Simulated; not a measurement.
## Nudged elastic band of BSiH$_{6}$O$_{2}$F (part 1 of 2)

The run: nudged elastic band of BSiH$_{6}$O$_{2}$F. Method and program: RKS B3LYP/def2-SVP.

The run did not end well. It belongs to a series of runs on one base structure; here: band between the two ends.

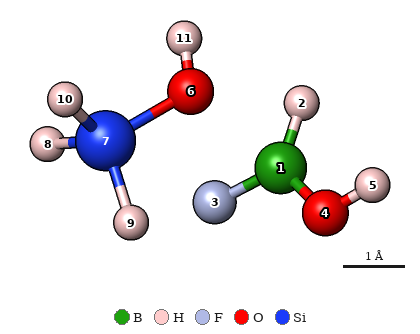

The starting structure (ball-and-stick view, seen at a tilt; atoms are numbered from 1 in the order of the input). Bond lengths as drawn: B–F 1.34 Å, B–H 1.21 Å, B–O 1.35 Å, H–O 0.96 to 0.97 Å, H–Si 1.48 to 1.49 Å and O–Si 1.69 Å.

**Input file**
```yaml
crystal:
  periodic: [false, false, false]
  atoms:
    - { symbol: B, position_ang: [-0.024886, -0.45232, -0.084193] }
    - { symbol: H, position_ang: [-0.706715, -1.244728, 0.520595] }
    - { symbol: F, position_ang: [1.276547, -0.36811, 0.202199] }
    - { symbol: O, position_ang: [-0.460902, 0.251802, -1.149397] }
    - { symbol: H, position_ang: [-1.40516, 0.14426, -1.311047] }
    - { symbol: O, position_ang: [-0.493394, 1.228817, 1.817114] }
    - { symbol: Si, position_ang: [0.76103, 2.31955, 2.098778] }
    - { symbol: H, position_ang: [1.948662, 1.649561, 2.702349] }
    - { symbol: H, position_ang: [1.091973, 2.907529, 0.778894] }
    - { symbol: H, position_ang: [0.309449, 3.394878, 3.032532] }
    - { symbol: H, position_ang: [-0.771304, 0.685061, 2.565077] }
basis:
  gaussian: { orbitals: def2-SVP }
hamiltonian:
  xc: b3lyp
neb:
  order_check: false
  images: 6
  f_tol: 0.05
  max_iterations: 60
  climbing: false
  final_atoms:
    - { symbol: B, position_ang: [0.14448768, 0.6530044, -0.26364133] }
    - { symbol: H, position_ang: [-1.56943469, -0.95882529, 2.96466911] }
    - { symbol: F, position_ang: [1.39107862, 0.51874586, -0.75773665] }
    - { symbol: O, position_ang: [-0.89793135, 0.07813418, -0.90625726] }
    - { symbol: H, position_ang: [-0.63122159, -0.39845733, -1.7021493] }
    - { symbol: O, position_ang: [-0.0573115, 1.35865255, 0.8718523] }
    - { symbol: Si, position_ang: [0.9292833, 2.23825189, 1.90749873] }
    - { symbol: H, position_ang: [1.88935575, 1.33160897, 2.59771625] }
    - { symbol: H, position_ang: [1.67690509, 3.27782241, 1.14492238] }
    - { symbol: H, position_ang: [0.03538025, 2.88435987, 2.90220318] }
    - { symbol: H, position_ang: [-1.38529157, -0.4669975, 2.4138236] }
  initial_path:
    images:
      - { positions_ang: [[-0.024886, -0.45232, -0.084193], [-0.706715, -1.244728, 0.520595], [1.276547, -0.36811, 0.202199], [-0.460902, 0.251802, -1.149397], [-1.40516, 0.14426, -1.311047], [-0.493394, 1.228817, 1.817114], [0.76103, 2.31955, 2.098778], [1.948662, 1.649561, 2.702349], [1.091973, 2.907529, 0.778894], [0.309449, 3.394878, 3.032532], [-0.771304, 0.685061, 2.565077]] }
      - { positions_ang: [[-0.01267496, -0.32547427, -0.05852687], [-0.54093456, -0.881596, 0.81141623], [1.25865057, -0.29577528, -0.0105489], [-0.65140502, 0.20094904, -1.05310607], [-1.49579765, -0.10391189, -1.11957408], [-0.30205455, 1.33857312, 1.44813532], [0.73498753, 2.25370037, 2.08752561], [1.64695412, 1.43769412, 2.75543945], [1.32581541, 2.89167992, 1.11553819], [0.11704444, 3.25961564, 2.92821707], [-0.55528534, 0.74084523, 2.26838505]] }
      - { positions_ang: [[-0.00046392, -0.19862853, -0.03286073], [-0.37515413, -0.51846401, 1.10223746], [1.24075414, -0.22344057, -0.22329679], [-0.84190803, 0.15009608, -0.95681514], [-1.5864353, -0.35208378, -0.92810116], [-0.11071511, 1.44832923, 1.07915664], [0.70894506, 2.18785075, 2.07627322], [1.34524625, 1.22582725, 2.8085299], [1.55965782, 2.87583084, 1.45218238], [-0.07536012, 3.12435328, 2.82390213], [-0.33926667, 0.79662946, 1.9716931]] }
      - { positions_ang: [[0.01174712, -0.0717828, -0.0071946], [-0.20937369, -0.15533201, 1.39305869], [1.22285771, -0.15110585, -0.43604469], [-1.03241105, 0.09924311, -0.86052421], [-1.67707296, -0.60025567, -0.73662824], [0.08062434, 1.55808535, 0.71017796], [0.6829026, 2.12200112, 2.06502083], [1.04353837, 1.01396037, 2.86162035], [1.79350023, 2.85998175, 1.78882657], [-0.26776467, 2.98909093, 2.7195872], [-0.12324801, 0.85241369, 1.67500115]] }
      - { positions_ang: [[0.03594336, 0.08612069, -0.03283007], [-0.33261936, -0.11448876, 1.74221213], [1.23921937, -0.02441216, -0.57317835], [-1.09484381, 0.07443343, -0.82578997], [-1.56651033, -0.67778672, -0.7925], [0.14292184, 1.57663329, 0.57514057], [0.70693878, 2.1103871, 2.03769522], [1.03506605, 0.96853865, 2.84667281], [1.87706196, 2.91288081, 1.84111634], [-0.30691735, 2.91615976, 2.7009688], [-0.21096052, 0.68783391, 1.65339352]] }
      - { positions_ang: [[0.0721248, 0.27508193, -0.10976716], [-0.74489114, -0.39593427, 2.14969779], [1.28983912, 0.15664051, -0.63469779], [-1.02920632, 0.07566701, -0.8526124], [-1.25474741, -0.58467692, -1.09571643], [0.0761774, 1.50397304, 0.67404448], [0.78105362, 2.1530087, 1.99429639], [1.31982928, 1.08956209, 2.76368729], [1.810343, 3.03452801, 1.60905168], [-0.19281815, 2.9055598, 2.76804693], [-0.6024042, 0.30289011, 1.90687022]] }
      - { positions_ang: [[0.10830624, 0.46404316, -0.18670424], [-1.15716291, -0.67737978, 2.55718345], [1.34045887, 0.33769318, -0.69621722], [-0.96356883, 0.0769006, -0.87943483], [-0.9429845, -0.49156713, -1.39893287], [0.00943295, 1.43131279, 0.77294839], [0.85516846, 2.1956303, 1.95089756], [1.60459252, 1.21058553, 2.68070177], [1.74362405, 3.15617521, 1.37698703], [-0.07871895, 2.89495984, 2.83512505], [-0.99384789, -0.0820537, 2.16034691]] }
      - { positions_ang: [[0.14448768, 0.6530044, -0.26364133], [-1.56943469, -0.95882529, 2.96466911], [1.39107862, 0.51874586, -0.75773665], [-0.89793135, 0.07813418, -0.90625726], [-0.63122159, -0.39845733, -1.7021493], [-0.0573115, 1.35865255, 0.8718523], [0.9292833, 2.23825189, 1.90749873], [1.88935575, 1.33160897, 2.59771625], [1.67690509, 3.27782241, 1.14492238], [0.03538025, 2.88435987, 2.90220318], [-1.38529157, -0.4669975, 2.4138236]] }
```

Run as:
```bash
dft run input.yaml --threads 2 --pin off --max-ram 3072MiB --backend cpu --events-out ev --progress --plain --runs-dir out
```

**Log**
```
Engine: dft, aarch64-unknown-linux-gnu
Functional definition: B3LYP
  parameter a0 = 0.2
  parameter ax = 0.72
  parameter ac = 0.81
  exchange = (1 - a0 - ax)*slater_x + ax*b88_x + a0*exact_x
  correlation = (1 - ac)*vwn_rpa_c + ac*lyp_c
1085 factors; integrals over basis functions are off by at most 4.4e-4 eV
mean field evaluation 1: about -15451.1721 eV, gradient 6.7e1 eV
mean field evaluation 2: about -15437.7607 eV, gradient 1.1e2 eV
mean field evaluation 4: about -15458.7129 eV, gradient 5.0e0 eV
mean field evaluation 8: about -15458.7837 eV, gradient 4.7e-2 eV
mean field -15458.78373636 eV, -568.0998239711 hartree, gradient 1.7e-5 eV, S^2 0.000000; 0 other end points of the search recorded, 0 dependent functions left out
the calculation of the forces begins
reference -15458.78400696 eV, -568.0998339158 hartree; 25, 25 occupied and 79, 79 virtual orbitals, 1085 factors
1083 factors; integrals over basis functions are off by at most 6.5e-4 eV
mean field evaluation 16: about -15452.4391 eV, gradient 6.7e1 eV
mean field -15459.82897584 eV, -568.1382358138 hartree, gradient 9.5e-6 eV, S^2 0.000000; 0 other end points of the search recorded, 0 dependent functions left out
[... from here on the field's lines of each further geometry are left out, up to the last ...]
NEB iter   1: max|band force component| = 2.462e1 eV/Å  barrier→ = 4.6175 eV  barrier← = 5.6627 eV  Δτ_max = 0.2000 Å  (208 SCF iters)
NEB iter   2: max|band force component| = 4.153e0 eV/Å  barrier→ = 2.5548 eV  barrier← = 3.6001 eV  Δτ_max = 0.2000 Å  (199 SCF iters)
NEB iter   3: max|band force component| = 2.971e0 eV/Å  barrier→ = 1.6669 eV  barrier← = 2.7122 eV  Δτ_max = 0.1997 Å  (199 SCF iters)
NEB iter   4: max|band force component| = 1.861e0 eV/Å  barrier→ = 1.3313 eV  barrier← = 2.3765 eV  Δτ_max = 0.1559 Å  (175 SCF iters)
NEB iter   5: max|band force component| = 1.020e0 eV/Å  barrier→ = 1.0405 eV  barrier← = 2.0858 eV  Δτ_max = 0.1844 Å  (172 SCF iters)
NEB iter   6: max|band force component| = 5.838e-1 eV/Å  barrier→ = 1.0045 eV  barrier← = 2.0498 eV  Δτ_max = 0.2000 Å  (171 SCF iters)
NEB iter   7: max|band force component| = 1.045e0 eV/Å  barrier→ = 0.7933 eV  barrier← = 1.8385 eV  Δτ_max = 0.1029 Å  (170 SCF iters)
NEB iter   8: max|band force component| = 7.443e-1 eV/Å  barrier→ = 0.6876 eV  barrier← = 1.7329 eV  Δτ_max = 0.1006 Å  (171 SCF iters)
NEB iter   9: max|band force component| = 4.073e-1 eV/Å  barrier→ = 0.5493 eV  barrier← = 1.5946 eV  Δτ_max = 0.1011 Å  (173 SCF iters)
NEB iter  10: max|band force component| = 3.017e-1 eV/Å  barrier→ = 0.4483 eV  barrier← = 1.4935 eV  Δτ_max = 0.1005 Å  (171 SCF iters)
NEB iter  11: max|band force component| = 6.684e-1 eV/Å  barrier→ = 0.3815 eV  barrier← = 1.4268 eV  Δτ_max = 0.0503 Å  (168 SCF iters)
NEB iter  12: max|band force component| = 4.842e-1 eV/Å  barrier→ = 0.3670 eV  barrier← = 1.4122 eV  Δτ_max = 0.0502 Å  (175 SCF iters)
NEB iter  13: max|band force component| = 3.890e-1 eV/Å  barrier→ = 0.3504 eV  barrier← = 1.3957 eV  Δτ_max = 0.0502 Å  (175 SCF iters)
NEB iter  14: max|band force component| = 4.834e-1 eV/Å  barrier→ = 0.3241 eV  barrier← = 1.3693 eV  Δτ_max = 0.1004 Å  (175 SCF iters)
NEB iter  15: max|band force component| = 5.553e-1 eV/Å  barrier→ = 0.2740 eV  barrier← = 1.3193 eV  Δτ_max = 0.0999 Å  (167 SCF iters)
NEB iter  16: max|band force component| = 5.311e-1 eV/Å  barrier→ = 0.2293 eV  barrier← = 1.2746 eV  Δτ_max = 0.0998 Å  (171 SCF iters)
NEB iter  17: max|band force component| = 4.834e-1 eV/Å  barrier→ = 0.2049 eV  barrier← = 1.2502 eV  Δτ_max = 0.0999 Å  (170 SCF iters)
NEB iter  18: max|band force component| = 4.570e-1 eV/Å  barrier→ = 0.1783 eV  barrier← = 1.2235 eV  Δτ_max = 0.1002 Å  (172 SCF iters)
NEB iter  19: max|band force component| = 4.463e-1 eV/Å  barrier→ = 0.1685 eV  barrier← = 1.2137 eV  Δτ_max = 0.1001 Å  (171 SCF iters)
NEB iter  20: max|band force component| = 4.214e-1 eV/Å  barrier→ = 0.1633 eV  barrier← = 1.2085 eV  Δτ_max = 0.1004 Å  (171 SCF iters)
NEB iter  21: max|band force component| = 3.848e-1 eV/Å  barrier→ = 0.1603 eV  barrier← = 1.2055 eV  Δτ_max = 0.1005 Å  (171 SCF iters)
NEB iter  22: max|band force component| = 3.463e-1 eV/Å  barrier→ = 0.1705 eV  barrier← = 1.2157 eV  Δτ_max = 0.1005 Å  (172 SCF iters)
NEB iter  23: max|band force component| = 4.465e-1 eV/Å  barrier→ = 0.1866 eV  barrier← = 1.2319 eV  Δτ_max = 0.1003 Å  (172 SCF iters)
NEB iter  24: max|band force component| = 6.227e-1 eV/Å  barrier→ = 0.2166 eV  barrier← = 1.2619 eV  Δτ_max = 0.0501 Å  (173 SCF iters)
NEB iter  25: max|band force component| = 6.545e-1 eV/Å  barrier→ = 0.2300 eV  barrier← = 1.2752 eV  Δτ_max = 0.1002 Å  (173 SCF iters)
NEB iter  26: max|band force component| = 7.537e-1 eV/Å  barrier→ = 0.2797 eV  barrier← = 1.3249 eV  Δτ_max = 0.2000 Å  (174 SCF iters)
NEB iter  27: max|band force component| = 7.681e-1 eV/Å  barrier→ = 0.3388 eV  barrier← = 1.3840 eV  Δτ_max = 0.2000 Å  (167 SCF iters)
NEB iter  28: max|band force component| = 6.205e-1 eV/Å  barrier→ = 0.3479 eV  barrier← = 1.3932 eV  Δτ_max = 0.1999 Å  (166 SCF iters)
NEB iter  29: max|band force component| = 7.461e-1 eV/Å  barrier→ = 0.3897 eV  barrier← = 1.4349 eV  Δτ_max = 0.2000 Å  (166 SCF iters)
NEB iter  30: max|band force component| = 8.962e-1 eV/Å  barrier→ = 0.5611 eV  barrier← = 1.6063 eV  Δτ_max = 0.2000 Å  (166 SCF iters)
NEB iter  31: max|band force component| = 1.330e0 eV/Å  barrier→ = 1.4063 eV  barrier← = 2.4515 eV  Δτ_max = 0.1001 Å  (168 SCF iters)
NEB iter  32: max|band force component| = 9.873e-1 eV/Å  barrier→ = 1.7908 eV  barrier← = 2.8360 eV  Δτ_max = 0.1005 Å  (171 SCF iters)
NEB iter  33: max|band force component| = 1.105e0 eV/Å  barrier→ = 2.3049 eV  barrier← = 3.3502 eV  Δτ_max = 0.0996 Å  (172 SCF iters)
NEB iter  34: max|band force component| = 1.514e0 eV/Å  barrier→ = 2.6929 eV  barrier← = 3.7381 eV  Δτ_max = 0.1011 Å  (168 SCF iters)
NEB iter  35: max|band force component| = 1.925e0 eV/Å  barrier→ = 3.0977 eV  barrier← = 4.1429 eV  Δτ_max = 0.2000 Å  (170 SCF iters)
NEB iter  36: max|band force component| = 2.669e0 eV/Å  barrier→ = 3.8730 eV  barrier← = 4.9183 eV  Δτ_max = 0.2000 Å  (175 SCF iters)
NEB iter  37: max|band force component| = 3.311e0 eV/Å  barrier→ = 4.5323 eV  barrier← = 5.5775 eV  Δτ_max = 0.2000 Å  (170 SCF iters)
NEB iter  38: max|band force component| = 3.951e0 eV/Å  barrier→ = 5.4326 eV  barrier← = 6.4779 eV  Δτ_max = 0.2000 Å  (184 SCF iters)
NEB iter  39: max|band force component| = 4.223e0 eV/Å  barrier→ = 6.1016 eV  barrier← = 7.1468 eV  Δτ_max = 0.2000 Å  (177 SCF iters)
NEB iter  40: max|band force component| = 3.889e0 eV/Å  barrier→ = 5.4366 eV  barrier← = 6.4818 eV  Δτ_max = 0.2000 Å  (181 SCF iters)
NEB iter  41: max|band force component| = 5.559e0 eV/Å  barrier→ = 4.6747 eV  barrier← = 5.7199 eV  Δτ_max = 0.1000 Å  (176 SCF iters)
NEB iter  42: max|band force component| = 6.035e0 eV/Å  barrier→ = 3.7552 eV  barrier← = 4.8005 eV  Δτ_max = 0.2000 Å  (171 SCF iters)
NEB iter  43: max|band force component| = 6.184e0 eV/Å  barrier→ = 1.7897 eV  barrier← = 2.8349 eV  Δτ_max = 0.2000 Å  (175 SCF iters)
NEB iter  44: max|band force component| = 5.741e0 eV/Å  barrier→ = 1.0214 eV  barrier← = 2.0667 eV  Δτ_max = 0.2000 Å  (171 SCF iters)
NEB iter  45: max|band force component| = 5.593e0 eV/Å  barrier→ = 1.0007 eV  barrier← = 2.0459 eV  Δτ_max = 0.2000 Å  (170 SCF iters)
NEB iter  46: max|band force component| = 5.459e0 eV/Å  barrier→ = 1.2524 eV  barrier← = 2.2977 eV  Δτ_max = 0.2000 Å  (176 SCF iters)
NEB iter  47: max|band force component| = 5.332e0 eV/Å  barrier→ = 1.6366 eV  barrier← = 2.6818 eV  Δτ_max = 0.2000 Å  (169 SCF iters)
NEB iter  48: max|band force component| = 4.670e0 eV/Å  barrier→ = 2.2862 eV  barrier← = 3.3314 eV  Δτ_max = 0.2000 Å  (175 SCF iters)
NEB iter  49: max|band force component| = 4.792e0 eV/Å  barrier→ = 2.3079 eV  barrier← = 3.3532 eV  Δτ_max = 0.1945 Å  (168 SCF iters)
NEB iter  50: max|band force component| = 4.371e0 eV/Å  barrier→ = 0.9763 eV  barrier← = 2.0215 eV  Δτ_max = 0.2000 Å  (167 SCF iters)
NEB iter  51: max|band force component| = 4.765e0 eV/Å  barrier→ = 0.0638 eV  barrier← = 1.1090 eV  Δτ_max = 0.2000 Å  (172 SCF iters)
NEB iter  52: max|band force component| = 4.986e0 eV/Å  barrier→ = 0.0550 eV  barrier← = 1.1002 eV  Δτ_max = 0.1972 Å  (163 SCF iters)
NEB iter  53: max|band force component| = 4.448e0 eV/Å  barrier→ = 0.0481 eV  barrier← = 1.0933 eV  Δτ_max = 0.2000 Å  (165 SCF iters)
NEB iter  54: max|band force component| = 3.790e0 eV/Å  barrier→ = 0.0499 eV  barrier← = 1.0951 eV  Δτ_max = 0.1972 Å  (162 SCF iters)
NEB iter  55: max|band force component| = 3.214e0 eV/Å  barrier→ = 0.0527 eV  barrier← = 1.0980 eV  Δτ_max = 0.2000 Å  (161 SCF iters)
NEB iter  56: max|band force component| = 2.690e0 eV/Å  barrier→ = 0.0590 eV  barrier← = 1.1043 eV  Δτ_max = 0.2000 Å  (154 SCF iters)
NEB iter  57: max|band force component| = 2.182e0 eV/Å  barrier→ = 0.0746 eV  barrier← = 1.1198 eV  Δτ_max = 0.2000 Å  (162 SCF iters)
NEB iter  58: max|band force component| = 1.760e0 eV/Å  barrier→ = 0.0641 eV  barrier← = 1.1094 eV  Δτ_max = 0.2000 Å  (162 SCF iters)
NEB iter  59: max|band force component| = 1.224e0 eV/Å  barrier→ = 0.0506 eV  barrier← = 1.0958 eV  Δτ_max = 0.2000 Å  (158 SCF iters)
the calculation of the forces begins
reference -15459.87575621 eV, -568.1399549606 hartree; 25, 25 occupied and 79, 79 virtual orbitals, 1078 factors
these checks for a lower state are left out or cut short: starts, cluster_reference, orbital_swaps, neighbouring_geometries, increment
1081 factors; integrals over basis functions are off by at most 6.5e-4 eV
mean field -15459.83933943 eV, -568.1386166687 hartree, gradient 1.4e-5 eV, S^2 0.000000; 0 other end points of the search recorded, 0 dependent functions left out
the calculation of the forces begins
reference -15459.83962128 eV, -568.1386270263 hartree; 25, 25 occupied and 79, 79 virtual orbitals, 1081 factors
NEB iter  60: max|band force component| = 7.304e-1 eV/Å  barrier→ = 0.0259 eV  barrier← = 1.0712 eV  Δτ_max = 0.1999 Å  (161 SCF iters)
```

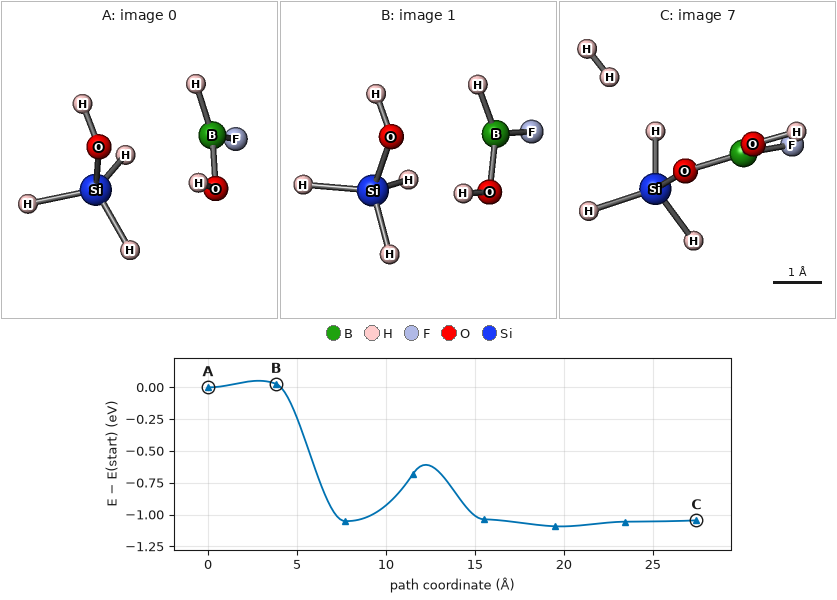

Images of the last band (counted from 0; ball-and-stick, seen at an oblique angle) above the energy along the path; the line is a cubic interpolation that uses the forces. The highest image is number 1, 0.026 eV above the start and 1.071 eV above the end; the end lies 1.045 eV below the start. A further maximum stands at image 3, −0.680 eV from the start. The path is 27.45 Å long. The band had not converged after 60 iterations.

A run of the B3LYP/def2-SVP path search behind this (11 atoms in its input) lasted 12 min of wall time on 2 threads of Arm Neoverse V2, with a peak memory of 0.23 GiB. The host was shared, and the program was a development build.
